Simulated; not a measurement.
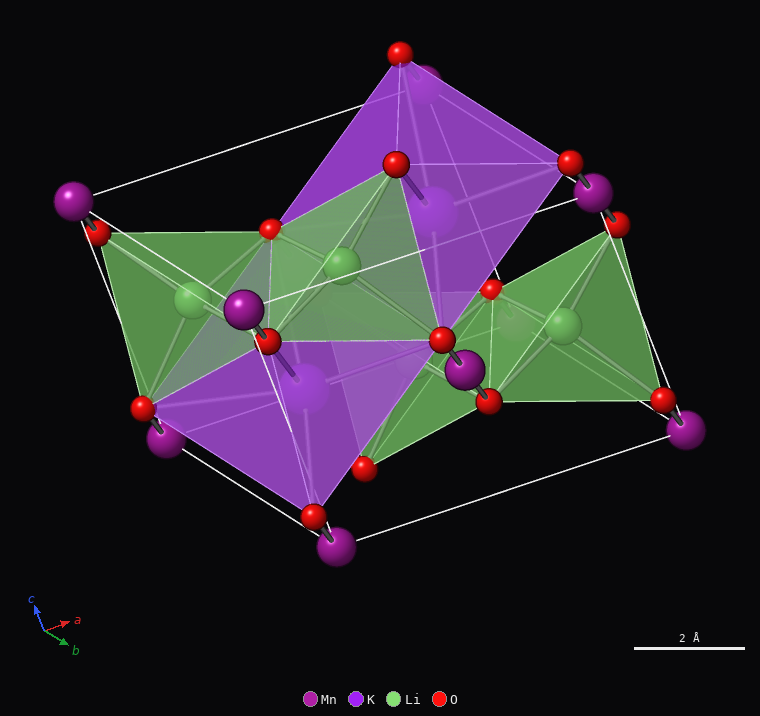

*The starting structure (polyhedral view of the cell of the calculation, seen at an oblique angle; polyhedra are completed across the faces of the cell).*

## Geometry relaxation of KLi₂MnO₂ (part 1 of 3)

KLi₂MnO₂ (I4mm, 12 atoms in the cell), computed with DFT with r2SCAN, PAW plane waves.

The structure is a generated one, with these elements put on the sites of a known structure type; it need not be a known phase. The run did not end well.

The input
```yaml
crystal:
  lattice:
    - [2.01755891, 6.05267573, -5.07816734]
    - [4.03511682, 0.0, 0.0]
    - [-2.01755891, 2.01755791, 5.07816734]
  atoms:
    - { symbol: Mn, position: [0.0, 0.0, 0.0] }
    - { symbol: Mn, position: [0.5, 0.0, 0.5] }
    - { symbol: K, position: [0.2095, 0.581, 0.3715] }
    - { symbol: K, position: [0.7095, 0.581, 0.8715] }
    - { symbol: Li, position: [0.367, 0.766, 0.899] }
    - { symbol: Li, position: [0.867, 0.766, 0.399] }
    - { symbol: Li, position: [0.117, 0.266, 0.649] }
    - { symbol: Li, position: [0.617, 0.266, 0.149] }
    - { symbol: O, position: [0.0835, 0.833, 0.7495] }
    - { symbol: O, position: [0.5835, 0.833, 0.2495] }
    - { symbol: O, position: [0.4205, 0.159, 0.7385] }
    - { symbol: O, position: [0.9205, 0.159, 0.2385] }
  symmetry: { detect: false, time_reversal: true }
kpoints:
  mp_grid: { grid: [5, 5, 5], shift: [0, 0, 0] }
magnetization:
  spin_polarized: true
scf:
  occupations: { method: fermi_dirac }
  lower_state_search: "off"
hamiltonian:
  pseudopotentials: { kind: paw }
  xc: r2scan
basis:
  ecutwfc: 500
  fft_grid_basis: typed
relax:
  max_steps: 40
  f_tol: 0.03
output:
  forces: true
  stress: true
  eigenvalues: true
  bader: false
  populations: true
  elf: true
  write_potential: true
  volumetric_format: npy
  dos:
    e_range: [-12, 8]
    de: 0.05
    projected: { site_lists: { K: [K], Li: [Li], Mn: [Mn], O: [O] } }
  write_density: true
checkpoint:
  read: saved_state
```

Machine: 2 threads of Arm Neoverse N1, 98 GiB of memory available, shared host.

Launch command:
```bash
dft run input.yaml --threads 2 --pin off --max-ram 4096MiB --backend cpu --events-out ev --progress --plain --runs-dir out
```

Log
```
Warning: output.stress: scf.convergence.dr2_threshold = 1e-7 eV (the SCF's general default) is looser than the 1.2e-9 eV advised for a printed stress (1e-10 eV for each atom of the cell: 12). What an SCF threshold leaves in a stress goes as its square root, and in the free energy as the threshold itself, and one threshold admits the most on a small cell: of the crystals measured, under no hybrid functional and no lock of the moments, on runs that ended without the residual-converged pass, on stresses that held no estimate of that error, the worst erred by over 100 MPa in a component at 1e-7 eV an atom and by under 5 at 1e-10. Every solve of this run answers to scf.convergence.dr2_threshold, and the tensor of one is reported: a single SCF on the reported geometry and on this run's grids (its basis.xc_grid and basis.ecutrho_ratio typed), with scf.convergence.dr2_threshold at 1.2e-9 eV or tighter, prints it and tightens no other solve. Else set scf.convergence.dr2_threshold to 1.2e-9 eV or tighter. The threshold is an SCF's pass mark: one that does not reach it within its budget of iterations ends unconverged, or closes short of it on a stop that the run arms, and scf.convergence.dr2_threshold's page says what that costs each kind of run
band count auto-derived: 59 (N_el = 84.0; filled up to band 42; 54 by the electrons, moments and atoms)
the start keeps a symmetry that the run doesn't impose, so 12 atoms are moved at random by 1.00e-2 Å, to let the relaxation leave a saddle point. relax.escape_saddle: false keeps them in place
Engine: dft, aarch64-unknown-linux-gnu
Pseudopotentials: kind: paw
Pseudopotential: Mn, paw, valence charge 15, recommended cutoff 500 eV (meta_gga), Mn.paw
Pseudopotential: K, paw, valence charge 9, recommended cutoff 500 eV (meta_gga), K.paw
Pseudopotential: Li, paw, valence charge 3, recommended cutoff 500 eV (meta_gga), Li.paw
Pseudopotential: O, paw, valence charge 6, recommended cutoff 500 eV (meta_gga), O.paw
Functional definition: r2SCAN
  parameter k0 = 0.174
  parameter k1 = 0.065
  parameter a1 = 4.9479
  exchange = r2scan_x(k0 = k0, k1 = k1, a1 = a1)
  correlation = r2scan_c
Crystal: 12 atoms, lattice volume = 165.367 Å³
Basis set: ecut = 500 eV, 4193 PW (Γ), exchange–correlation on 240×120×180 points (64 copies of the dense FFT grid, shifted against one another)
Bands: 59, of which v1, the nominal top of the filled ones, is band 42 counted from 1 (41 counted from 0)
Symmetry: 1 space group operations
k-points: 63 of 125 (time reversal used)
Non-local potential: Mn, projectors of the file, l = 0: 3, l = 1: 2, l = 2: 3, l = 3: 1
Non-local potential: K, projectors of the file, l = 0: 3, l = 1: 2, l = 2: 2
Non-local potential: Li, projectors of the file, l = 0: 3, l = 1: 2, l = 2: 1
Non-local potential: O, projectors of the file, l = 0: 2, l = 1: 2, l = 2: 1
PAW form: soft (Blöchl's): semilocal exchange-correlation on the pseudo side does not see the compensation charge
PAW frozen core: Mn, regenerated for the run's functional (the file was generated under x = pbe(κ = 0.804, μ = 0.2195149727645171), c = pbe(β = 0.06672455060314922))
PAW frozen core: K, regenerated for the run's functional (the file was generated under x = pbe(κ = 0.804, μ = 0.2195149727645171), c = pbe(β = 0.06672455060314922))
PAW frozen core: O, regenerated for the run's functional (the file was generated under x = pbe(κ = 0.804, μ = 0.2195149727645171), c = pbe(β = 0.06672455060314922))
PAW one-centre angular grid: Mn, 590 points (default); XC on 160 Gauss nodes
PAW one-centre angular grid: K, 302 points (default); XC on 160 Gauss nodes
PAW one-centre angular grid: Li, 302 points (default); XC on 327 of its mesh's 2665 points in the sphere
PAW one-centre angular grid: O, 302 points (default); XC on 160 Gauss nodes
Initial density: read from a saved state, or passed on in memory by an earlier SCF of this step, an earlier step, the calling program or the single point that the run made first
Initial wavefunctions: pseudopotential atomic-orbital guess
Functional: x = r2scan, c = r2scan; τ floored in thin density (d = 2e-4 eV/Å³)
iter 1 solved again at ethr=6.42e-6 eV; its pass at ethr=3.10e-3 eV (dr2=5.39e-3 eV) is discarded
SCF iter   1: F=-13991.642649 eV  HF=-13991.014929 eV  |F-HF|=6.28e-1  |Δ(HF+E_count)|=         —  Δρ=6.70e-3 (↑6.70e-3 ↓4.84e-3)  dr2=5.30e-3  dr2_τ=1.63e-2  dr2_m=3.88e-2  M=7.999 μB ∫|m|=8.433 μB  β_m=0.30  ethr=6.42e-6  ⟨swp⟩=2.7  Hψ=48340  notcnv=0
preconditioner: auto → Kerker (q_TF=auto, 2.437 Å⁻¹)  [metal: Δε(μ)=0.004 eV  Ē_g=13.144 eV  σ=0.100 eV  W_gap=0.01  n_scr=44 (ndim 8)  ℏωp=21.6 eV  f_vac=0.036  D(μ)=1.48/eV (n_scr^D=6)]
spin=Collinear: Kerker preconditioning applied to the charge; magnetization (m = ρ↑ − ρ↓) channel mixes plain (no charge-response kernel on spin).
SCF iter   2: F=-13991.687009 eV  HF=-13991.426705 eV  |F-HF|=2.60e-1  |Δ(HF+E_count)|=   4.12e-1  Δρ=4.83e-3 (↑4.83e-3 ↓3.43e-3)  dr2=2.05e-3  dr2_τ=5.19e-3  dr2_m=1.97e-2  M=7.999 μB ∫|m|=8.435 μB  β_m=0.64  ethr=6.31e-6  ⟨swp⟩=2.6  Hψ=15791  notcnv=0  defer=5
SCF iter   3: F=-13991.702074 eV  HF=-13991.698948 eV  |F-HF|=3.13e-3  |Δ(HF+E_count)|=   2.72e-1  Δρ=6.81e-4 (↑6.81e-4 ↓6.73e-4)  dr2=1.62e-3  dr2_τ=1.51e-4  dr2_m=1.72e-4  M=7.999 μB ∫|m|=8.442 μB  β_m=0.59  ethr=2.44e-6  ⟨swp⟩=2.7  Hψ=15567  notcnv=0  defer=12
SCF iter   4: F=-13991.703534 eV  HF=-13991.702957 eV  |F-HF|=5.76e-4  |Δ(HF+E_count)|=   4.01e-3  Δρ=2.40e-4 (↑1.50e-4 ↓2.40e-4)  dr2=8.61e-5  dr2_τ=7.49e-6  dr2_m=2.61e-5  M=7.998 μB ∫|m|=8.443 μB  β_m=0.59  ethr=1.93e-6  ⟨swp⟩=2.0  Hψ=12422  notcnv=0  defer=12
SCF iter   5: F=-13991.703527 eV  HF=-13991.703393 eV  |F-HF|=1.34e-4  |Δ(HF+E_count)|=   4.35e-4  Δρ=1.70e-4 (↑8.79e-5 ↓1.70e-4)  dr2=5.10e-5  dr2_τ=1.11e-6  dr2_m=1.06e-5  M=7.998 μB ∫|m|=8.442 μB  β_m=0.79  ethr=1.02e-7  ⟨swp⟩=2.0  Hψ=11661  notcnv=0  defer=12
SCF iter   6: F=-13991.703557 eV  HF=-13991.703566 eV  |F-HF|=9.00e-6  |Δ(HF+E_count)|=   1.73e-4  Δρ=7.99e-5 (↑7.99e-5 ↓6.65e-5)  dr2=2.73e-5  dr2_τ=1.94e-7  dr2_m=2.58e-6  M=7.998 μB ∫|m|=8.442 μB  β_m=0.70  ethr=6.07e-8  ⟨swp⟩=2.0  Hψ=12798  notcnv=0  defer=12
SCF iter   7: F=-13991.703578 eV  HF=-13991.703577 eV  |F-HF|=9.15e-7  |Δ(HF+E_count)|=   1.15e-5  Δρ=2.07e-5 (↑1.92e-5 ↓2.07e-5)  dr2=3.68e-6  dr2_τ=2.75e-8  dr2_m=2.17e-7  M=7.998 μB ∫|m|=8.441 μB  β_m=0.85  ethr=3.26e-8  ⟨swp⟩=2.0  Hψ=10796  notcnv=0  defer=12
SCF iter   8: F=-13991.703579 eV  HF=-13991.703580 eV  |F-HF|=3.57e-7  |Δ(HF+E_count)|=   2.38e-6  Δρ=7.67e-6 (↑7.19e-6 ↓7.67e-6)  dr2=8.11e-7  dr2_τ=6.94e-9  dr2_m=7.41e-9  M=7.998 μB ∫|m|=8.441 μB  β_m=0.91  ethr=4.38e-9  ⟨swp⟩=2.3  Hψ=11385  notcnv=0  defer=12
SCF iter   9: F=-13991.703579 eV  HF=-13991.703580 eV  |F-HF|=1.36e-7  |Δ(HF+E_count)|=   1.80e-9  Δρ=6.49e-6 (↑5.69e-6 ↓6.49e-6)  dr2=2.55e-7  dr2_τ=4.57e-9  dr2_m=6.22e-9  M=7.998 μB ∫|m|=8.441 μB  β_m=0.90  ethr=9.66e-10  ⟨swp⟩=2.0  Hψ=10483  notcnv=0  defer=12
SCF iter  10: F=-13991.703579 eV  HF=-13991.703580 eV  |F-HF|=9.62e-8  |Δ(HF+E_count)|=   5.80e-9  Δρ=4.46e-6 (↑4.46e-6 ↓4.46e-6)  dr2=1.35e-7  dr2_τ=7.12e-10  dr2_m=2.92e-9  M=7.998 μB ∫|m|=8.441 μB  β_m=0.84  ethr=1.19e-10  ⟨swp⟩=9.9  Hψ=46004  notcnv=0
SCF iter  11: F=-13991.703579 eV  HF=-13991.703580 eV  |F-HF|=4.68e-8  |Δ(HF+E_count)|=   2.33e-9  Δρ=3.06e-6 (↑3.06e-6 ↓3.03e-6)  dr2=5.96e-8  dr2_τ=5.82e-10  dr2_m=8.85e-10  M=7.998 μB ∫|m|=8.441 μB  ethr=1.19e-10  ⟨swp⟩=8.0  Hψ=41777  notcnv=0
SCF 1 converged in 11 iterations: F = -13991.703579 eV  dr2 = 5.96e-8
  greatest PAW one-centre occupation: 1.004 electrons in one spin orbital (limit 2), on the Mn atom at site 1 (counted from 0), in its partial waves of l = 1
Initial density: handed on by an earlier stage of this run
Initial wavefunctions: those handed on with the density
iter 1 solved again at ethr=7.63e-6 eV; its pass at ethr=3.10e-3 eV (dr2=6.41e-3 eV) is discarded
SCF iter   1: F=-13991.526091 eV  HF=-13991.502681 eV  |F-HF|=2.34e-2  |Δ(HF+E_count)|=         —  Δρ=3.92e-3 (↑3.92e-3 ↓3.15e-3)  dr2=6.45e-3  dr2_τ=9.51e-3  dr2_m=1.83e-2  M=7.998 μB ∫|m|=8.437 μB  β_m=0.30  ethr=7.63e-6  ⟨swp⟩=2.1  Hψ=21963  notcnv=0  defer=823
preconditioner: auto → Kerker (q_TF=auto, 2.437 Å⁻¹)  [metal: Δε(μ)=0.030 eV  Ē_g=13.206 eV  σ=0.100 eV  W_gap=0.08  n_scr=44 (ndim 8)  ℏωp=21.6 eV  f_vac=0.039  D(μ)=1.46/eV (n_scr^D=6)]
spin=Collinear: Kerker preconditioning applied to the charge; magnetization (m = ρ↑ − ρ↓) channel mixes plain (no charge-response kernel on spin).
SCF iter   2: F=-13991.529803 eV  HF=-13991.523551 eV  |F-HF|=6.25e-3  |Δ(HF+E_count)|=   2.09e-2  Δρ=2.82e-3 (↑2.82e-3 ↓2.22e-3)  dr2=2.34e-3  dr2_τ=2.34e-4  dr2_m=9.33e-3  M=7.998 μB ∫|m|=8.437 μB  β_m=0.65  ethr=7.63e-6  ⟨swp⟩=2.0  Hψ=12578  notcnv=0  defer=823
SCF iter   3: F=-13991.530811 eV  HF=-13991.531367 eV  |F-HF|=5.56e-4  |Δ(HF+E_count)|=   7.82e-3  Δρ=3.79e-4 (↑3.79e-4 ↓3.31e-4)  dr2=9.42e-4  dr2_τ=1.67e-5  dr2_m=4.11e-5  M=7.998 μB ∫|m|=8.436 μB  β_m=0.58  ethr=2.79e-6  ⟨swp⟩=2.0  Hψ=12441  notcnv=0  defer=823
SCF iter   4: F=-13991.531062 eV  HF=-13991.531393 eV  |F-HF|=3.31e-4  |Δ(HF+E_count)|=   2.59e-5  Δρ=2.58e-4 (↑2.58e-4 ↓1.46e-4)  dr2=5.16e-4  dr2_τ=1.70e-6  dr2_m=1.27e-5  M=7.998 μB ∫|m|=8.435 μB  β_m=0.75  ethr=1.12e-6  ⟨swp⟩=1.5  Hψ=7233  notcnv=0  defer=823
SCF iter   5: F=-13991.531132 eV  HF=-13991.531387 eV  |F-HF|=2.54e-4  |Δ(HF+E_count)|=   6.00e-6  Δρ=1.98e-4 (↑1.98e-4 ↓1.19e-4)  dr2=3.68e-4  dr2_τ=1.01e-6  dr2_m=6.75e-6  M=7.998 μB ∫|m|=8.435 μB  β_m=0.85  ethr=6.14e-7  ⟨swp⟩=1.1  Hψ=7129  notcnv=0  defer=823
SCF iter   6: F=-13991.531266 eV  HF=-13991.531368 eV  |F-HF|=1.02e-4  |Δ(HF+E_count)|=   1.87e-5  Δρ=1.06e-4 (↑1.06e-4 ↓6.93e-5)  dr2=1.35e-4  dr2_τ=5.95e-7  dr2_m=1.67e-6  M=7.998 μB ∫|m|=8.435 μB  β_m=0.76  ethr=4.39e-7  ⟨swp⟩=1.6  Hψ=7279  notcnv=0  defer=823
SCF iter   7: F=-13991.531343 eV  HF=-13991.531357 eV  |F-HF|=1.40e-5  |Δ(HF+E_count)|=   1.13e-5  Δρ=3.78e-5 (↑3.78e-5 ↓2.67e-5)  dr2=2.11e-5  dr2_τ=1.31e-7  dr2_m=4.37e-7  M=7.998 μB ∫|m|=8.435 μB  β_m=0.73  ethr=1.60e-7  ⟨swp⟩=2.0  Hψ=8302  notcnv=0  defer=823
SCF iter   8: F=-13991.531249 eV  HF=-13991.531249 eV  |F-HF|=1.75e-7  |Δ(HF+E_count)|=   1.08e-4  Δρ=2.28e-5 (↑1.42e-5 ↓2.28e-5)  dr2=2.96e-6  dr2_τ=1.65e-8  dr2_m=1.67e-7  M=7.998 μB ∫|m|=8.435 μB  β_m=0.87  ethr=2.51e-8  ⟨swp⟩=2.0  Hψ=8915  notcnv=0  defer=823
SCF iter   9: F=-13991.531250 eV  HF=-13991.531251 eV  |F-HF|=1.44e-6  |Δ(HF+E_count)|=   2.79e-6  Δρ=2.17e-5 (↑2.17e-5 ↓2.02e-5)  dr2=2.80e-6  dr2_τ=1.87e-8  dr2_m=1.05e-7  M=7.998 μB ∫|m|=8.435 μB  β_m=0.76  ethr=3.52e-9  ⟨swp⟩=2.0  Hψ=11400  notcnv=0  defer=823
SCF iter  10: F=-13991.531252 eV  HF=-13991.531252 eV  |F-HF|=8.38e-9  |Δ(HF+E_count)|=   7.98e-7  Δρ=8.46e-6 (↑7.88e-6 ↓8.46e-6)  dr2=4.93e-7  dr2_τ=1.99e-9  dr2_m=4.94e-8  M=7.998 μB ∫|m|=8.435 μB  β_m=0.88  ethr=3.33e-9  ⟨swp⟩=2.0  Hψ=9912  notcnv=0  defer=823
SCF iter  11: F=-13991.531253 eV  HF=-13991.531253 eV  |F-HF|=3.81e-8  |Δ(HF+E_count)|=   3.77e-7  Δρ=3.50e-6 (↑3.50e-6 ↓3.38e-6)  dr2=1.32e-7  dr2_τ=1.29e-9  dr2_m=2.65e-9  M=7.998 μB ∫|m|=8.435 μB  β_m=0.94  ethr=5.87e-10  ⟨swp⟩=2.1  Hψ=11381  notcnv=0  defer=823
SCF iter  12: F=-13991.531253 eV  HF=-13991.531253 eV  |F-HF|=3.74e-8  |Δ(HF+E_count)|=   2.65e-8  Δρ=3.20e-6 (↑3.20e-6 ↓2.53e-6)  dr2=5.87e-8  dr2_τ=1.10e-9  dr2_m=8.31e-10  M=7.998 μB ∫|m|=8.435 μB  ethr=1.19e-10  ⟨swp⟩=14.4  Hψ=47222  notcnv=0
SCF 2 converged in 12 iterations: F = -13991.531253 eV  dr2 = 5.87e-8
relax step   1: F+E_penalty+E_count = -13991.53125259 eV  Δ(F+E_penalty+E_count) = +0.000e0 eV  max|allowed force component| = 9.652e0 eV/Å  Δτ_max = 0.0000 Å  (12 SCF iters, accepted)
iter 1 solved again at ethr=3.81e-4 eV; its pass at ethr=3.10e-3 eV (dr2=3.20e-1 eV) is discarded
```

Run time: the run behind this (12 atoms in its input) was stopped at its time limit after 1.8 h of wall time on 2 threads of Arm Neoverse N1. The machine was shared, and the program was a development build.
